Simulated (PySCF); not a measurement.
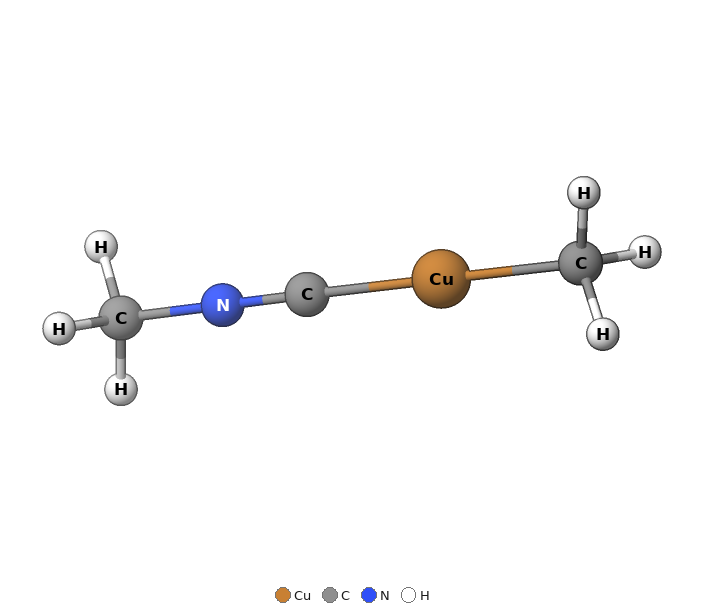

(Drawn from a calculation with PySCF.)

Every bond is drawn as one stick, whatever its order.

The species is neutral and a spin singlet.

### What is the molecular formula?

C₃H₆CuN, 11 atoms: 3 carbon, 6 hydrogen, 1 copper and 1 nitrogen.

### Count the bonded pairs by element.

6 C–H, 2 C–N, 2 C–Cu.

### Give a SMILES string for it.

C[N+]#[C-]->[Cu][CH3]

Timing: the PBE0-D3(BJ)/def2-SVP geometry optimisation behind this (11 atoms in its input) took 46 s on one thread of Arm Neoverse V2, with a peak memory of 0.48 GiB. The host was shared with other jobs, which can slow a run.
